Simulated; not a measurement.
# Transmission past a defect: Ta wire along [100], 4 atoms a period, O and O in place of neighbours Ta and Ta

What does the defect do to the conductance?

Main program and level: unnamed code; DFT PBE, plane waves, PAW; relaxation of a wire's period, in the first sound run; inputs show where later runs differ.

### Step 1. Set-up

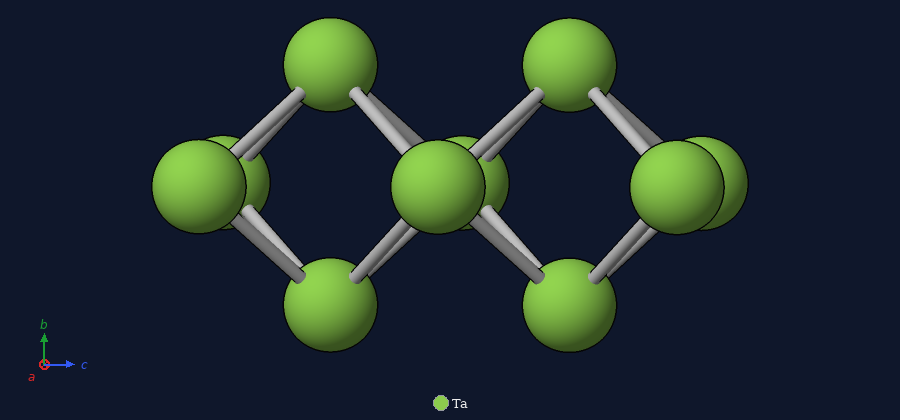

Start, viewed from the side, with the c axis across the page; tantalum green. 1×1×2 cells are drawn. Some periodic images of atoms are drawn too.

The cell holds 4 atoms: 4 Ta. Its edges and angles: a = 10.120 Å, b = 10.120 Å, c = 3.320 Å, α = 90.0°, β = 90.0°, γ = 90.0°. Vacuum lies along a and b. The structure's axis is c.

### Step 2. The relaxed wire

Band widths follow the bond lengths, so the wire is relaxed first. The atoms and the third cell vector are free; the box across stays fixed as vacuum. A Fermi-Dirac smearing is set since the result may be a metal. The pressure printed is a third of the stress's trace over the whole box, vacuum included; only the stress along the axis is relaxed.

Input file input.yaml:

```yaml
crystal:
  lattice:
    - [10.12, 0.0, 0.0]
    - [0.0, 10.12, 0.0]
    - [0.0, 0.0, 3.32]
  atoms:
    - { symbol: Ta, position: [0.335968379, 0.5, 0.0] }
    - { symbol: Ta, position: [0.664031621, 0.5, 0.0] }
    - { symbol: Ta, position: [0.5, 0.335968379, 0.5] }
    - { symbol: Ta, position: [0.5, 0.664031621, 0.5] }
kpoints:
  mp_grid: { grid: [1, 1, 25] }
scf:
  occupations: { method: fermi_dirac, width: 0.05 }
hamiltonian:
  xc: pbe
relax:
  cell: { fix: [a, b, alpha, beta, gamma] }
  max_steps: 60
```

Run with:

```
$ dft run input.yaml --threads 4 --pin off --max-ram 16384MiB --backend cpu --events-out ev --progress --plain --runs-dir out
```

Numbers of over 12 decimals in the logs are rounded to 6 here.

Output:

```text
Engine: dft, aarch64-unknown-linux-gnu
Pseudopotentials: kind: paw
Pseudopotential: Ta, paw, valence charge 13, recommended cutoff 420 eV (normal), Ta.paw
Functional definition: PBE
  parameter kappa = 0.804
  parameter beta = 0.066725
  exchange = pbe_x(kappa = kappa, mu = beta*pi^2/3)
  correlation = pbe_c(beta = beta)
Crystal: 4 atoms, lattice volume = 340.016 Å³
Basis set: ecut = 420 eV, 6687 PW (Γ), exchange–correlation on 144×144×48 points (8 copies of the dense FFT grid, shifted against one another)
Bands: 32, of which v1, the nominal top of the filled ones, is band 26 counted from 1 (25 counted from 0)
Symmetry: 16 space group operations
Space group: P42/mmc (ITA 131), of the structure as read, at distance tolerance 7.0e-5 Å
k-points: 13 of 25
Non-local potential: Ta, projectors of the file, l = 0: 3, l = 1: 2, l = 2: 2, l = 3: 1
PAW form: soft (Blöchl's): semilocal exchange-correlation on the pseudo side does not see the compensation charge
PAW one-centre angular grid: Ta, 590 points (default); XC on 64 Gauss nodes
Initial density: superposition of atomic densities (neutral atoms: chi_scale 0, normalization atom), corrected by the library's trained network
Initial wavefunctions: pseudopotential atomic-orbital guess
Functional: x = pbe(κ = 0.804, μ = 0.219515), c = pbe(β = 0.066725)
SCF iter   1: F=—  HF=-39719.548986 eV  |F-HF|=—  |Δ(HF+E_count)|=         —  Δρ=4.90e-3  dr2=1.94e-1  ethr=1.77e-3  ⟨swp⟩=7.1  Hψ=1761  notcnv=0
preconditioner: auto → LDOS  [insulator: Δε(μ)=0.130 eV  Ē_g=2.732 eV  σ=0.050 eV  W_gap=0.57  n_scr=46 (ndim 8)  ℏωp=9.0 eV  f_vac=0.543  D(μ)=4.88/eV (n_scr^D=20)  ε∞_Penn≈11.9  β→1.0]
SCF iter   2: F=—  HF=-39719.536328 eV  |F-HF|=—  |Δ(HF+E_count)|=   1.27e-2  Δρ=1.94e-3  dr2=3.77e-2  ethr=3.74e-4  ⟨swp⟩=3.8  Hψ=804  notcnv=0
SCF iter   3: F=—  HF=-39719.534726 eV  |F-HF|=—  |Δ(HF+E_count)|=   1.60e-3  Δρ=9.42e-4  dr2=1.29e-2  ethr=7.25e-5  ⟨swp⟩=3.0  Hψ=768  notcnv=0
SCF iter   4: F=—  HF=-39719.533906 eV  |F-HF|=—  |Δ(HF+E_count)|=   8.20e-4  Δρ=3.98e-4  dr2=1.66e-3  ethr=2.48e-5  ⟨swp⟩=2.1  Hψ=578  notcnv=0
SCF iter   5: F=—  HF=-39719.533809 eV  |F-HF|=—  |Δ(HF+E_count)|=   9.76e-5  Δρ=8.48e-5  dr2=9.94e-5  ethr=3.20e-6  ⟨swp⟩=2.2  Hψ=502  notcnv=0
SCF iter   6: F=—  HF=-39719.533999 eV  |F-HF|=—  |Δ(HF+E_count)|=   1.90e-4  Δρ=1.52e-5  dr2=1.56e-6  ethr=1.91e-7  ⟨swp⟩=2.0  Hψ=549  notcnv=0
SCF iter   7: F=-39719.533999 eV  HF=-39719.533999 eV  |F-HF|=4.11e-8  |Δ(HF+E_count)|=   7.75e-7  Δρ=3.66e-6  dr2=5.38e-8  ethr=1.92e-10  ⟨swp⟩=4.5  Hψ=2107  notcnv=0
SCF 1 converged in 7 iterations: F = -39719.533999 eV  dr2 = 5.38e-8
  greatest PAW one-centre occupation: 0.999 electrons in one spin orbital (limit 2), on the Ta atom at site 3 (counted from 0), in its partial waves of l = 0
relax step   1: F+E_penalty+E_count = -39719.53399937 eV  Δ(F+E_penalty+E_count) = +0.000e0 eV  max|allowed force component| = 3.255e0 eV/Å  Δτ_max = 0.0000 Å  P = -6.114 GPa  Ω = 340.016 Å³  fix = [a, b, alpha, beta, gamma]  reactions: a -5.187, b -5.187 GPa  (7 SCF iters, dr2 threshold 1.00e-7 eV, accepted)
Crystal: 4 atoms, lattice volume = 332.255 Å³
Basis set: ecut = 420 eV, 6535 PW (Γ), exchange–correlation on 144×144×48 points (8 copies of the dense FFT grid, shifted against one another)
Initial density: handed on by an earlier stage of this run
Initial wavefunctions: those handed on with the density
SCF iter   1: F=—  HF=-39721.543820 eV  |F-HF|=—  |Δ(HF+E_count)|=         —  Δρ=1.55e-2  dr2=2.38e0  ethr=3.10e-3  ⟨swp⟩=11.8  Hψ=2321  notcnv=0
preconditioner: auto → LDOS  [metal: Δε(μ)=0.049 eV  Ē_g=3.550 eV  σ=0.050 eV  W_gap=0.24  n_scr=38 (ndim 8)  ℏωp=9.1 eV  f_vac=0.595  D(μ)=6.00/eV (n_scr^D=24)  β→1.0]
SCF iter   2: F=—  HF=-39721.361653 eV  |F-HF|=—  |Δ(HF+E_count)|=   1.82e-1  Δρ=1.10e-2  dr2=1.48e0  ethr=3.10e-3  ⟨swp⟩=3.9  Hψ=1005  notcnv=0  defer=2
SCF iter   3: F=—  HF=-39721.133868 eV  |F-HF|=—  |Δ(HF+E_count)|=   2.28e-1  Δρ=2.02e-3  dr2=4.20e-2  ethr=2.85e-3  ⟨swp⟩=3.2  Hψ=799  notcnv=0
SCF iter   4: F=—  HF=-39721.132360 eV  |F-HF|=—  |Δ(HF+E_count)|=   1.51e-3  Δρ=6.10e-4  dr2=2.41e-3  ethr=8.07e-5  ⟨swp⟩=2.4  Hψ=756  notcnv=0
SCF iter   5: F=—  HF=-39721.133514 eV  |F-HF|=—  |Δ(HF+E_count)|=   1.15e-3  Δρ=1.62e-4  dr2=1.56e-4  ethr=4.63e-6  ⟨swp⟩=2.2  Hψ=604  notcnv=0
SCF iter   6: F=—  HF=-39721.133778 eV  |F-HF|=—  |Δ(HF+E_count)|=   2.64e-4  Δρ=3.55e-5  dr2=4.13e-6  ethr=2.99e-7  ⟨swp⟩=2.4  Hψ=612  notcnv=0
SCF iter   7: F=-39721.133785 eV  HF=-39721.133785 eV  |F-HF|=1.54e-7  |Δ(HF+E_count)|=   6.59e-6  Δρ=6.36e-6  dr2=1.62e-7  ethr=7.69e-10  ⟨swp⟩=6.5  Hψ=1832  notcnv=0
SCF 2 converged in 7 iterations: F = -39721.133785 eV  dr2 = 1.62e-7
  greatest PAW one-centre occupation: 1.000 electrons in one spin orbital (limit 2), on the Ta atom at site 3 (counted from 0), in its partial waves of l = 0
relax step   2: F+E_penalty+E_count = -39721.13378505 eV  Δ(F+E_penalty+E_count) = -1.600e0 eV  max|allowed force component| = 4.878e-1 eV/Å  Δτ_max = 0.1911 Å  P = +0.107 GPa  Ω = 332.255 Å³  energy of the carried Pulay correction = +4.911e-4 eV  fix = [a, b, alpha, beta, gamma]  reactions: a +0.651, b +0.651 GPa  (7 SCF iters, dr2 threshold 4.00e-7 eV, accepted)
Crystal: 4 atoms, lattice volume = 315.672 Å³
Basis set: ecut = 420 eV, 6143 PW (Γ), exchange–correlation on 144×144×48 points (8 copies of the dense FFT grid, shifted against one another)
iter 1 solved again at ethr=1.96e-4 eV; its pass at ethr=3.10e-3 eV (dr2=1.02e-1 eV) is discarded
SCF iter   1: F=—  HF=-39721.186202 eV  |F-HF|=—  |Δ(HF+E_count)|=         —  Δρ=6.11e-3  dr2=1.02e-1  ethr=1.96e-4  ⟨swp⟩=1.7  Hψ=2718  notcnv=0
preconditioner: auto → LDOS  [metal: Δε(μ)=0.083 eV  Ē_g=3.230 eV  σ=0.050 eV  W_gap=0.39  n_scr=36 (ndim 8)  ℏωp=9.3 eV  f_vac=0.569  D(μ)=5.23/eV (n_scr^D=20)  β→1.0]
SCF iter   2: F=—  HF=-39721.187928 eV  |F-HF|=—  |Δ(HF+E_count)|=   1.73e-3  Δρ=3.14e-3  dr2=1.47e-1  ethr=1.96e-4  ⟨swp⟩=3.3  Hψ=890  notcnv=0
SCF iter   3: F=—  HF=-39721.163474 eV  |F-HF|=—  |Δ(HF+E_count)|=   2.45e-2  Δρ=9.00e-4  dr2=4.17e-3  ethr=1.96e-4  ⟨swp⟩=3.3  Hψ=878  notcnv=0
SCF iter   4: F=—  HF=-39721.163377 eV  |F-HF|=—  |Δ(HF+E_count)|=   9.62e-5  Δρ=1.89e-4  dr2=2.25e-4  ethr=8.02e-6  ⟨swp⟩=2.8  Hψ=833  notcnv=0
SCF iter   5: F=—  HF=-39721.163663 eV  |F-HF|=—  |Δ(HF+E_count)|=   2.86e-4  Δρ=5.64e-5  dr2=1.78e-5  ethr=4.32e-7  ⟨swp⟩=2.0  Hψ=549  notcnv=0
SCF iter   6: F=-39721.163674 eV  HF=-39721.163673 eV  |F-HF|=4.31e-7  |Δ(HF+E_count)|=   1.02e-5  Δρ=9.81e-6  dr2=3.12e-7  ethr=7.69e-10  ⟨swp⟩=5.0  Hψ=2066  notcnv=0
SCF 3 converged in 6 iterations: F = -39721.163674 eV  dr2 = 3.12e-7
relax step   3: F+E_penalty+E_count = -39721.16367364 eV  Δ(F+E_penalty+E_count) = -2.989e-2 eV  max|allowed force component| = 2.208e-1 eV/Å  Δτ_max = 0.0700 Å  P = -0.323 GPa  Ω = 315.672 Å³  energy of the carried Pulay correction = +1.579e-3 eV  fix = [a, b, alpha, beta, gamma]  reactions: a -0.378, b -0.378 GPa  (6 SCF iters, dr2 threshold 4.00e-7 eV, accepted)
[...]
relax step   4: F+E_penalty+E_count = -39721.17105353 eV  Δ(F+E_penalty+E_count) = -7.380e-3 eV  max|allowed force component| = 7.336e-2 eV/Å  Δτ_max = 0.0125 Å  P = +0.011 GPa  Ω = 316.604 Å³  energy of the carried Pulay correction = +1.517e-3 eV  fix = [a, b, alpha, beta, gamma]  reactions: a -0.143, b -0.143 GPa  (6 SCF iters, dr2 threshold 4.00e-7 eV, accepted)
[...]
relax step   5: F+E_penalty+E_count = -39721.03990766 eV  Δ(F+E_penalty+E_count) = +1.311e-1 eV  max|allowed force component| = 1.460e0 eV/Å  Δτ_max = 0.0829 Å  P = +1.528 GPa  Ω = 329.670 Å³  energy of the carried Pulay correction = +6.572e-4 eV  fix = [a, b, alpha, beta, gamma]  (7 SCF iters, dr2 threshold 3.36e-7 eV, rejected (line search))
[...]
relax step   6: F+E_penalty+E_count = -39721.19270372 eV  Δ(F+E_penalty+E_count) = -2.165e-2 eV  max|allowed force component| = 2.281e-2 eV/Å  Δτ_max = 0.0232 Å  P = -0.014 GPa  Ω = 322.866 Å³  energy of the carried Pulay correction = +1.101e-3 eV  fix = [a, b, alpha, beta, gamma]  reactions: a -0.062, b -0.062 GPa  (10 SCF iters, accepted)
[...]
relax step   7: F+E_penalty+E_count = -39721.19249426 eV  Δ(F+E_penalty+E_count) = +2.095e-4 eV  max|allowed force component| = 3.152e-2 eV/Å  Δτ_max = 0.0045 Å  P = -0.020 GPa  Ω = 324.181 Å³  energy of the carried Pulay correction = +1.014e-3 eV  fix = [a, b, alpha, beta, gamma]  (6 SCF iters, dr2 threshold 3.25e-8 eV, rejected (line search))
[...]
relax step   8: F+E_penalty+E_count = -39721.19290074 eV  Δ(F+E_penalty+E_count) = -1.970e-4 eV  max|allowed force component| = 5.659e-3 eV/Å  Δτ_max = 0.0023 Å  P = -0.015 GPa  Ω = 323.523 Å³  energy of the carried Pulay correction = +1.057e-3 eV  fix = [a, b, alpha, beta, gamma]  reactions: a -0.020, b -0.020 GPa  (8 SCF iters, accepted)
Initial wavefunctions: pseudopotential atomic-orbital guess (no wavefunctions were taken with the density)
iter 1 solved again at ethr=9.57e-8 eV; its pass at ethr=3.10e-3 eV (dr2=4.97e-5 eV) is discarded
SCF iter   1: F=—  HF=-39721.191908 eV  |F-HF|=—  |Δ(HF+E_count)|=         —  Δρ=4.02e-5  dr2=5.60e-7  ethr=9.57e-8  ⟨swp⟩=5.8  Hψ=3513  notcnv=0
preconditioner: auto → LDOS  [metal: Δε(μ)=0.092 eV  Ē_g=3.278 eV  σ=0.050 eV  W_gap=0.39  n_scr=38 (ndim 8)  ℏωp=9.2 eV  f_vac=0.583  D(μ)=4.96/eV (n_scr^D=20)  β→1.0]
SCF iter   2: F=—  HF=-39721.192068 eV  |F-HF|=—  |Δ(HF+E_count)|=   1.59e-4  Δρ=2.85e-6  dr2=1.11e-8  ethr=1.08e-9  ⟨swp⟩=2.4  Hψ=772  notcnv=0
SCF iter   3: F=—  HF=-39721.192068 eV  |F-HF|=—  |Δ(HF+E_count)|=  6.62e-10  Δρ=5.65e-7  dr2=1.39e-9  ethr=2.13e-11  ⟨swp⟩=2.8  Hψ=855  notcnv=0
SCF iter   4: F=—  HF=-39721.192068 eV  |F-HF|=—  |Δ(HF+E_count)|=  4.07e-10  Δρ=1.87e-7  dr2=4.46e-10  ethr=2.67e-12  ⟨swp⟩=2.6  Hψ=840  notcnv=0
SCF iter   5: F=-39721.192068 eV  HF=-39721.192068 eV  |F-HF|=2.18e-11  |Δ(HF+E_count)|=    0.00e0  Δρ=6.64e-8  dr2=1.25e-11  ethr=1.00e-12  ⟨swp⟩=4.2  Hψ=1881  notcnv=0
SCF 9 converged in 5 iterations: F = -39721.192068 eV  dr2 = 1.25e-11
relax step   9: F+E_penalty+E_count = -39721.19206754 eV  Δ(F+E_penalty+E_count) = +8.332e-4 eV  max|allowed force component| = 5.969e-3 eV/Å  Δτ_max = 0.0000 Å  P = -0.016 GPa  Ω = 323.523 Å³  fix = [a, b, alpha, beta, gamma]  reactions: a -0.020, b -0.020 GPa  stress off target by 9.36e-3 GPa on what of the cell is left free  SCF on the basis re-selected at this cell (its energy is not comparable with the rows above)  (5 SCF iters)
basis re-selected at this cell: Δ(F+E_penalty+E_count) = +8.332e-4 eV, ΔP = -0.001 GPa vs the last step (what re-selecting the basis moved, of the pressure what is left beyond the Pulay correction that the steps carried, after the strain that the cell walked since its last selection, with what the two solves' SCF thresholds leave and, on support functions, any second-order correction that the steps lacked; it is no m [...]
SCF converged after 5 iterations
Free energy (F): -39721.192068 eV
Harris-Foulkes:  -39721.192068 eV  (|F-HF|=2.18e-11)
Internal energy: -39721.151017 eV  (E = F + TS)
E sigma→0 (E₀):  -39721.171542 eV
Entropy (-TS):   -0.041050 eV (-10.263 meV/atom)
Fermi energy:    1.740860 eV
--- Per-component energies (eV) ---
  E_band       = -1317.107379
  E_kinetic    = 1457.241138
  E_local      = -14420.957641  (includes V_loc(G=0)·N_el)
  E_nonlocal   = 66.453650
  E_hartree    = 6418.763675
  E_xc         = -866.236003
  E_vxc        = -805.933977  (∫ρ·V_xc dr)
  E_paw        = -33587.010658  (= ΣΔE_a)
  E_vpaw       = -451.438269  (= ΣTr[D̂ρ^β])
  E_aug_tail   = 0.000594  (compensation charges beyond the density's cutoff)
  E_ewald      = 1210.594228
  E_smearing   = -0.041050  (= −TS)
  E_closure    = -0.000000  (closes the sum)
  Σ components = -39721.192068   (vs F -39721.192068, Δ=0.00e0)
--- Forces (eV/Å), atoms counted from 1 ---
  atom   1  Ta    -0.00596862    -0.00000000    -0.00000000
  atom   2  Ta     0.00596862     0.00000000    -0.00000000
  atom   3  Ta     0.00000000    -0.00596862    -0.00000000
  atom   4  Ta    -0.00000000     0.00596862    -0.00000000
  max |Σ_I F_I| component: 8.67e-19 eV/Å
--- Stress (GPa, compression-positive) ---
       -0.019537       0.000000       0.000000
        0.000000      -0.019537       0.000000
        0.000000       0.000000      -0.009357
  P = ⅓ Tr σ = -0.0161 GPa (-0.161 kbar)
--- Relaxed structure (8 steps of the walk, 6 accepted, 1 SCFs on fresh bases) ---
  F+E_penalty+E_count = -39721.19206754 eV   max|allowed force component| = 5.969e-3 eV/Å   (the final SCF, on the basis selected at the relaxed cell)
  cell:  # Å, volume = 323.5231 Å³
    - [10.12, 0.0, 0.0]
    - [0.0, 10.12, 0.0]
    - [0.0, 0.0, 3.158961]
  atoms:
    - { symbol: Ta, position: [0.351692, 0.500000, 0.0] }
    - { symbol: Ta, position: [0.648308, 0.500000, 0.0] }
    - { symbol: Ta, position: [0.500000, 0.351692, 0.5] }
    - { symbol: Ta, position: [0.500000, 0.648308, 0.5] }
```

Elapsed: 20 s, on 4 threads of Arm Neoverse V1, shared host; peak memory 0.67 GiB; 73 s of CPU time.

Relaxation path:

| step | energy less that of the first step (eV) | largest force component (eV/Å) | pressure (GPa) | volume (Å³) |
| --- | --- | --- | --- | --- |
| 1 | 0.0000 | 3.2554 | -6.11 | 340.02 |
| 2 | -1.5998 | 0.4878 | 0.11 | 332.25 |
| 3 | -1.6297 | 0.2208 | -0.32 | 315.67 |
| 4 | -1.6371 | 0.0734 | 0.01 | 316.60 |
| 5 | -1.5059 | 1.4602 | 1.53 | 329.67 |
| 6 | -1.6587 | 0.0228 | -0.01 | 322.87 |
| 7 | -1.6585 | 0.0315 | -0.02 | 324.18 |
| 8 | -1.6589 | 0.0057 | -0.01 | 323.52 |
| 9* | -1.6581 | 0.0060 | -0.02 | 323.52 |

Relaxation steps marked * repeat the geometry before them on a plane-wave basis chosen anew for their cell, so energy and pressure can jump there. Relaxation steps 5, 7 were tried and not accepted.

Forces are held to the 16 operations that the run works with; a distortion that breaks them can't arise in this run.

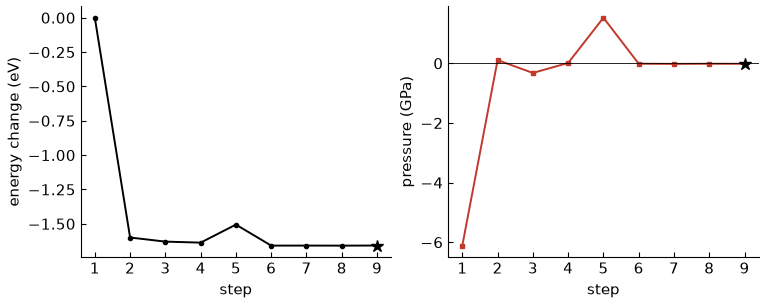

Energy and pressure along the relaxation. Stars mark steps on a basis chosen anew.

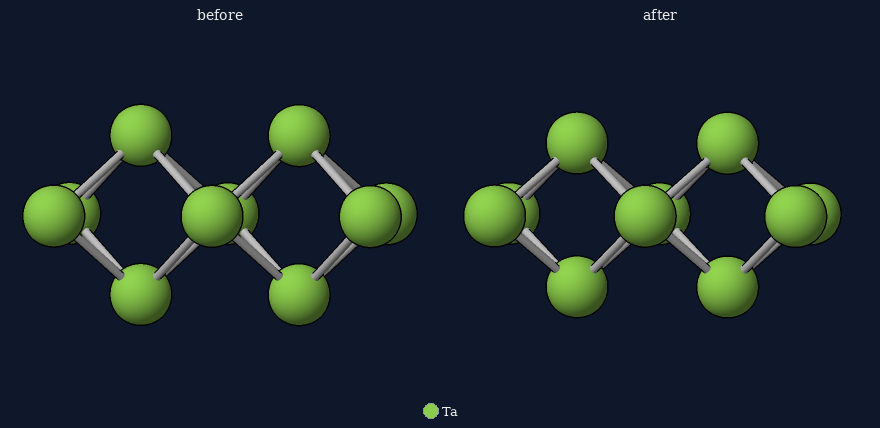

Before and after, at one scale.

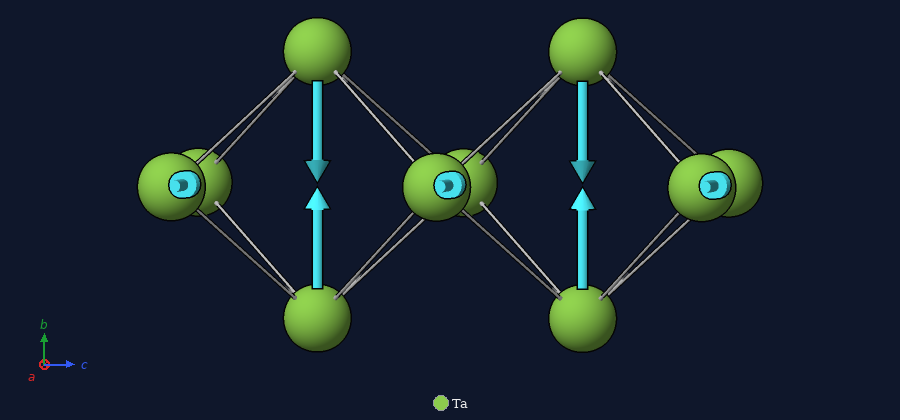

Displacements in the relaxation, exaggerated, measured against the changing cell; the longest in the cell stands for 0.16 Å. 1×1×2 cells are drawn. Some periodic images of atoms are drawn too.

| cell as run | before | after | change |
| --- | --- | --- | --- |
| c (Å) | 3.320 | 3.159 | -4.9 % |

The atoms that moved most (Å, along periodic axes as changes of fractional coordinates times the final cell, across vacuum about the mean position):

| atom | dx | dy | dz | length |
| --- | --- | --- | --- | --- |
| Ta2 | -0.159 | 0.000 | 0.000 | 0.159 |
| Ta4 | 0.000 | -0.159 | 0.000 | 0.159 |
| Ta1 | 0.159 | 0.000 | 0.000 | 0.159 |
| Ta3 | 0.000 | 0.159 | 0.000 | 0.159 |

This step gave:

| Property | Result |
| --- | --- |
| energy at zero smearing | -39721.1715 eV |
| cell length along the wire | 3.159 Å |

The cell's length comes to 3.159 Å with spin left out.

(Part 1 of 4 ends here.)

[Logs are printed without paths, hosts, clocks, repeated set-up lines and the standing remarks that a program may print on its own settings, such as how far it seeks lower states.]

[Hosts, paths, dates, database ids (printed as entryN), source tags and the programs' standing remarks are cut or masked in the printed files.]
